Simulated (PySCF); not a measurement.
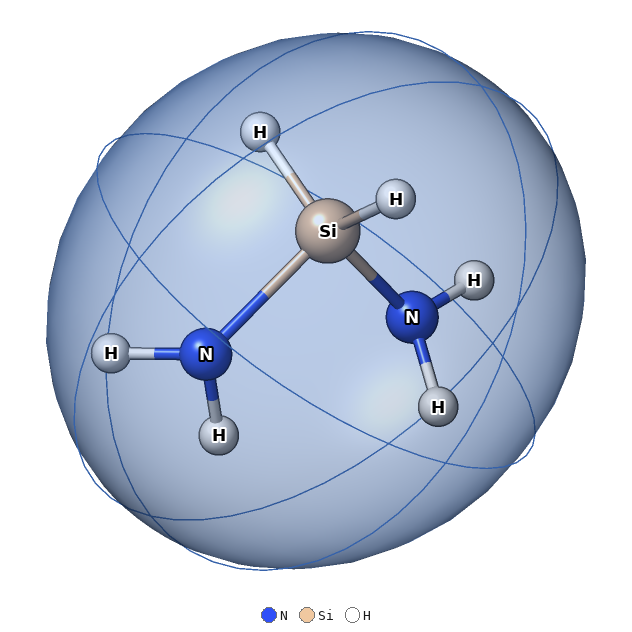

The ellipsoid shows the static dipole polarisability: its half-axes are proportional to the principal values. Geometry: a frame of a GFN2-xTB molecular-dynamics simulation, not a minimum. Level of theory: PBE0/def2-SVPD (PySCF 2.14.0).

### How large and how anisotropic is the polarisability?

Principal values 41.3, 45.8, 47.3 bohr³; mean 44.8 bohr³ (6.64 Å³); anisotropy 5.4 bohr³, so the longest axis is 1.15 times the shortest.

The TDDFT PBE0/def2-SVPD run behind this (9 atoms in its input) took 12 s on one thread (processor not recorded).
